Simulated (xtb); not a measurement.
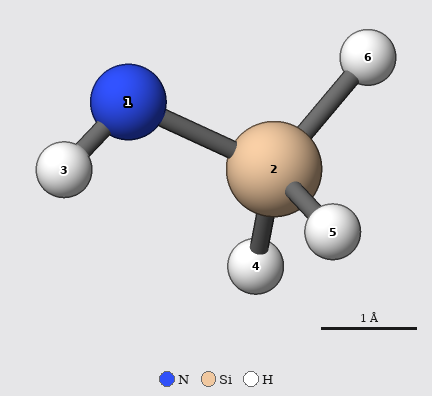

The input geometry (ball-and-stick view, seen at a tilt; atoms are numbered from 1 in the order of the input).

## Calculation of the molecule and its ions, with input and output: SiNH₄

- system: SiNH₄, multiplicity 2, SMILES [NH][SiH3]
- method: GFN2-xTB (xtb 6.7.1)

### The input (geo.gen)
```
6 C
 N Si H
   1  1      0.64654100     -0.94392200      0.82487800
   2  2     -0.14925900      0.23887800     -0.19462200
   3  3      0.97724100     -1.74942200      0.28807800
   4  3     -1.25615900     -0.39102200     -0.97012200
   5  3      0.84394100      0.80307800     -1.15352200
   6  3     -0.74810000      1.43480000      0.73620000
```

Launched with:
```bash
xtb --gfn 2 --vomega --cma --uhf 1 -- geo.gen | tee geo.out
```

### The program's output
```
* xtb version 6.7.1
   ID    Z sym.   atoms
    1    7 N      1
    2   14 Si     2
    3    1 H      3-6

           -------------------------------------------------
          |                Calculation Setup                |
           -------------------------------------------------

          program call               : xtb --gfn 2 --vomega --cma --uhf 1 -- geo.gen
          coordinate file            : geo.gen
          omp threads                :                     1

           -------------------------------------------------
          |                 G F N 2 - x T B                 |
           -------------------------------------------------

      * Hamiltonian:
        H0-scaling (s, p, d)           1.850000    2.230000    2.230000
        zeta-weighting                 0.500000
      * Dispersion:
        s8                             2.700000
        a1                             0.520000
        a2                             5.000000
        s9                             5.000000
      * Repulsion:
        kExp                           1.500000    1.000000
        rExp                           1.000000
      * Coulomb:
        alpha                          2.000000
        third order                    shell-resolved
        anisotropic                    true
        a3                             3.000000
        a5                             4.000000
        cn-shift                       1.200000
        cn-exp                         4.000000
        max-rad                        5.000000

          ...................................................
          :                      SETUP                      :
          :.................................................:
          :  # basis functions                  18          :
          :  # atomic orbitals                  17          :
          :  # shells                            9          :
          :  # electrons                        13          :
          :  max. iterations                   250          :
          :  Hamiltonian                  GFN2-xTB          :
          :  restarted?                      false          :
          :  GBSA solvation                  false          :
          :  PC potential                    false          :
          :  electronic temp.          300.0000000     K    :
          :  accuracy                    1.0000000          :
          :  -> integral cutoff          0.2500000E+02      :
          :  -> integral neglect         0.1000000E-07      :
          :  -> SCF convergence          0.1000000E-05 Eh   :
          :  -> wf. convergence          0.1000000E-03 e    :
          :  Broyden damping             0.4000000          :
          :  net charge                          0          :
          :  unpaired electrons                  1          :
          ...................................................

 iter      E             dE          RMSdq      gap      omega  full diag
   1     -6.5954051 -0.659541E+01  0.625E+00    5.06       0.0  T
   2     -6.6441090 -0.487039E-01  0.259E+00    6.08       1.0  T
   3     -6.6431982  0.910798E-03  0.176E+00    5.99       1.0  T
   4     -6.6459357 -0.273747E-02  0.124E+00    6.02       1.0  T
   5     -6.6463728 -0.437091E-03  0.642E-01    6.10       1.0  T
   6     -6.6464462 -0.734489E-04  0.521E-01    6.05       1.0  T
   7     -6.6467325 -0.286257E-03  0.138E-01    6.03       1.0  T
   8     -6.6466964  0.361058E-04  0.223E-01    6.07       1.0  T
   9     -6.6467548 -0.584389E-04  0.129E-01    6.06       1.0  T
  10     -6.6467753 -0.204604E-04  0.239E-02    6.05       1.7  T
  11     -6.6467761 -0.788041E-06  0.129E-02    6.05       3.2  T
  12     -6.6467763 -0.201002E-06  0.726E-03    6.05       5.6  T
  13     -6.6467763 -0.440602E-07  0.308E-03    6.05      13.3  T
  14     -6.6467763 -0.151078E-07  0.706E-04    6.05      57.8  T
  15     -6.6467763  0.321316E-10  0.723E-04    6.05      56.5  T

   *** convergence criteria satisfied after 15 iterations ***

         #    Occupation            Energy/Eh            Energy/eV
      -------------------------------------------------------------
         1        2.0000           -0.7097237             -19.3126
         2        2.0000           -0.5573882             -15.1673
         3        2.0000           -0.4659989             -12.6805
         4        2.0000           -0.4396475             -11.9634
         5        2.0000           -0.4164501             -11.3322
         6        1.8204           -0.3993036             -10.8656
         7        1.1796           -0.3964167             -10.7870 (HOMO)
         8                         -0.1740545              -4.7363 (LUMO)
         9                         -0.1686458              -4.5891
        10                         -0.1570812              -4.2744
        11                         -0.0516017              -1.4042
        12                         -0.0346062              -0.9417
       ...                                ...                  ...
        17                          0.6279952              17.0886
      -------------------------------------------------------------
                  HL-Gap            0.2223622 Eh            6.0508 eV
             Fermi-level           -0.3415479 Eh           -9.2940 eV

 SCC (total)                   0 d,  0 h,  0 min,  0.004 sec
 SCC setup                      ...        0 min,  0.000 sec (  2.874%)
 Dispersion                     ...        0 min,  0.000 sec (  0.894%)
 classical contributions        ...        0 min,  0.000 sec (  0.454%)
 integral evaluation            ...        0 min,  0.001 sec ( 12.280%)
 iterations                     ...        0 min,  0.003 sec ( 61.365%)
 molecular gradient             ...        0 min,  0.001 sec ( 18.914%)
 printout                       ...        0 min,  0.000 sec (  2.794%)

         :::::::::::::::::::::::::::::::::::::::::::::::::::::
         ::                     SUMMARY                     ::
         :::::::::::::::::::::::::::::::::::::::::::::::::::::
         :: total energy              -6.600459184793 Eh    ::
         :: gradient norm              0.065194008267 Eh/a0 ::
         :: HOMO-LUMO gap              6.050782094046 eV    ::
         ::.................................................::
         :: SCC energy                -6.646776061258 Eh    ::
         :: -> isotropic ES            0.020361255375 Eh    ::
         :: -> anisotropic ES          0.002438530083 Eh    ::
         :: -> anisotropic XC          0.009901701574 Eh    ::
         :: -> dispersion             -0.002155867491 Eh    ::
         :: repulsion energy           0.046316876465 Eh    ::
         :: add. restraining           0.000000000000 Eh    ::
         :: total charge              -0.000000000000 e     ::
         :::::::::::::::::::::::::::::::::::::::::::::::::::::

           -------------------------------------------------
          |        vertical delta SCC IP calculation        |
           -------------------------------------------------

 iter      E             dE          RMSdq      gap      omega  full diag
   1     -6.0541001 -0.605410E+01  0.390E+00    0.08       0.0  T
   2     -5.7107198  0.343380E+00  0.134E+01    0.43       1.0  T
   3     -5.8879573 -0.177238E+00  0.110E+01    0.16       1.0  T
   4     -5.9317249 -0.437676E-01  0.954E+00    0.12       1.0  T
   5     -6.0929093 -0.161184E+00  0.392E+00    0.11       1.0  T
   6     -6.0916008  0.130852E-02  0.320E+00    0.06       1.0  T
   7     -6.1190145 -0.274137E-01  0.231E+00    0.06       1.0  T
   8     -6.1164903  0.252412E-02  0.161E+00    0.02       1.0  T
   9     -6.0504872  0.660032E-01  0.709E+00    0.09       1.0  T
  10     -6.1051821 -0.546950E-01  0.326E+00    0.03       1.0  T
  11     -6.1246165 -0.194343E-01  0.698E-01    0.03       1.0  T
  12     -6.1185355  0.608095E-02  0.188E+00    0.02       1.0  T
  13     -6.1186153 -0.797895E-04  0.186E+00    0.01       1.0  T
  14     -6.1241007 -0.548537E-02  0.701E-01    0.01       1.0  T
  15     -6.1248508 -0.750163E-03  0.343E-01    0.02       1.0  T
  16     -6.1250095 -0.158670E-03  0.586E-02    0.02       1.0  T
  17     -6.1250114 -0.186206E-05  0.222E-02    0.02       1.8  T
  18     -6.1250117 -0.285128E-06  0.610E-03    0.02       6.7  T
  19     -6.1250116  0.506257E-07  0.843E-03    0.02       4.8  T
  20     -6.1250117 -0.455166E-07  0.587E-03    0.02       7.0  T
  21     -6.1250117 -0.594624E-07  0.192E-03    0.02      21.2  T
  22     -6.1250117 -0.500770E-08  0.181E-04    0.02     226.0  T
  23     -6.1250117 -0.181908E-10  0.155E-04    0.02     263.3  T
     SCC iter.                  ...        0 min,  0.003 sec
     gradient                   ...        0 min,  0.001 sec
------------------------------------------------------------------------
empirical IP shift (eV):    4.8455
delta SCC IP (eV):    9.3524
------------------------------------------------------------------------
           -------------------------------------------------
          |        vertical delta SCC EA calculation        |
           -------------------------------------------------

 iter      E             dE          RMSdq      gap      omega  full diag
   1     -6.7991264 -0.679913E+01  0.502E+00    5.98       0.0  T
   2     -6.8868931 -0.877667E-01  0.487E+00    4.51       1.0  T
   3     -6.8897613 -0.286816E-02  0.425E+00    4.41       1.0  T
   4     -6.8922247 -0.246349E-02  0.133E+00    4.22       1.0  T
   5     -6.8921508  0.738991E-04  0.392E-01    4.46       1.0  T
   6     -6.8920860  0.648511E-04  0.409E-01    4.30       1.0  T
   7     -6.8923692 -0.283192E-03  0.672E-02    4.40       1.0  T
   8     -6.8923725 -0.327975E-05  0.287E-02    4.41       1.4  T
   9     -6.8923737 -0.120082E-05  0.946E-03    4.40       4.3  T
  10     -6.8923738 -0.149373E-06  0.332E-03    4.40      12.3  T
  11     -6.8923738 -0.352757E-08  0.897E-04    4.40      45.5  T
  12     -6.8923738 -0.111979E-08  0.760E-05    4.40     537.3  T
     SCC iter.                  ...        0 min,  0.001 sec
     gradient                   ...        0 min,  0.001 sec
------------------------------------------------------------------------
empirical EA shift (eV):    4.8455
delta SCC EA (eV):    1.8375
------------------------------------------------------------------------

------------------------------------------------------------------------
Calculation of global electrophilicity index (IP+EA)²/(8·(IP-EA))
Global electrophilicity index (eV):    2.0828
------------------------------------------------------------------------
           -------------------------------------------------
          |                Property Printout                |
           -------------------------------------------------

    * Orbital Energies and Occupations

         #    Occupation            Energy/Eh            Energy/eV
      -------------------------------------------------------------
         1        2.0000           -0.4366260             -11.8812
         2        2.0000           -0.2872280              -7.8159
         3        2.0000           -0.2095930              -5.7033
         4        2.0000           -0.2056065              -5.5948
         5        2.0000           -0.1852114              -5.0399
         6        2.0000           -0.1144900              -3.1154
         7        2.0000           -0.0817150              -2.2236 (HOMO)
         8                          0.0799262               2.1749 (LUMO)
         9                          0.0851635               2.3174
        10                          0.1008770               2.7450
        11                          0.2127846               5.7902
        12                          0.2333651               6.3502
        13                          0.3742696              10.1844
        14                          0.5143860              13.9972
        15                          0.7099357              19.3183
        16                          0.8488229              23.0976
        17                          0.8696735              23.6650
      -------------------------------------------------------------
                  HL-Gap            0.1616412 Eh            4.3985 eV
             Fermi-level           -0.0008944 Eh           -0.0243 eV

     #   Z          covCN         q      C6AA      α(0)
     1   7 N        1.679    -0.609    37.844     9.087
     2  14 Si       3.444     0.391   106.287    20.111
     3   1 H        0.860     0.026     2.663     2.556
     4   1 H        0.910    -0.244    14.863     6.031
     5   1 H        0.909    -0.243    14.711     6.000
     6   1 H        0.805    -0.320    26.910     8.148

 Mol. C6AA /au·bohr⁶  :        945.776469
 Mol. C8AA /au·bohr⁸  :      27293.930091
 Mol. α(0) /au        :         51.932809

Wiberg/Mayer (AO) data.
largest (>0.10) Wiberg bond orders for each atom

 ---------------------------------------------------------------------------
     #   Z sym  total        # sym  WBO       # sym  WBO       # sym  WBO
 ---------------------------------------------------------------------------
     1   7 N    2.796 --     2 Si   1.731     3 H    0.975
     2  14 Si   4.222 --     1 N    1.731     5 H    0.835     4 H    0.835
                             6 H    0.798
     3   1 H    0.999 --     1 N    0.975
     4   1 H    0.940 --     2 Si   0.835
     5   1 H    0.941 --     2 Si   0.835
     6   1 H    0.897 --     2 Si   0.798
 ---------------------------------------------------------------------------

Topologies differ in total number of bonds
Writing topology from bond orders to xtbtopo.mol

molecular dipole:
                 x           y           z       tot (Debye)
 q only:        0.823       0.673      -0.004
   full:        1.499       0.822       0.004       4.345
molecular quadrupole (traceless):
                xx          xy          yy          xz          yz          zz
 q only:       -3.205       0.062       0.611      -0.083       0.083       2.595
  q+dip:       -4.189      -1.898       1.507      -0.060       0.075       2.681
   full:       -5.757      -2.238       2.641      -0.066       0.117       3.116

           -------------------------------------------------
          | TOTAL ENERGY               -6.846056696562 Eh   |
          | GRADIENT NORM               0.105264993470 Eh/α |
          | HOMO-LUMO GAP               4.398482001403 eV   |
           -------------------------------------------------

------------------------------------------------------------------------
------------------------------------------------------------------------
 total:
 *  cpu-time:     0 d,  0 h,  0 min,  0.025 sec
 * ratio c/w:     0.996 speedup
 SCF:
 *  cpu-time:     0 d,  0 h,  0 min,  0.012 sec
 * ratio c/w:     1.000 speedup
```

### Summary

- outcome: converged
- electrons treated: 13
- total energy: −6.600459 hartree
- dispersion energy: −0.002156 hartree
- basis functions: 18
- hardware: 1 thread of Intel Xeon (Sapphire Rapids), 192 GiB of memory available, shared host
- peak memory: 0.079 GiB
